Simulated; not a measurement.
# La on Ir(100): the work function

The potential energy of an electron, averaged over planes parallel to the surface, for a clean slab of Ir(100) and one with La on its upper face (PBE). Zero is each slab's Fermi level.

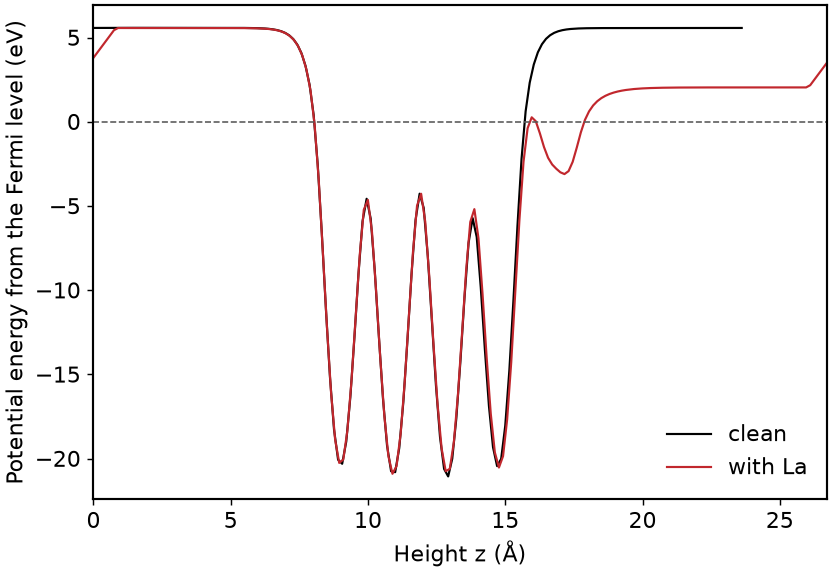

There is one La atom to 29.5 Å² of surface. La lowers the work function of the covered face from 5.56 to 2.04 eV; the bare lower face of the same slab stays at 5.56 eV. A drop means that the layer carries a dipole with its positive end outwards, of 0.57 e Å for each adsorbate. The slopes at the cell's edges are the counter-step of the dipole correction.

Values given without a source come from calculations.

Measured cost of the runs behind these results (PBE, cutoff 420 eV), all on 4 threads of Arm Neoverse N1, shared host:

| run | formula | atoms | k-mesh | wall time |
| --- | --- | --- | --- | --- |
| relaxation of atoms | Ir | 4 | 11×11×1 | 55 s |
| relaxation of atoms and DOS | LaIr16 | 17 | 6×6×1 | 16 min |
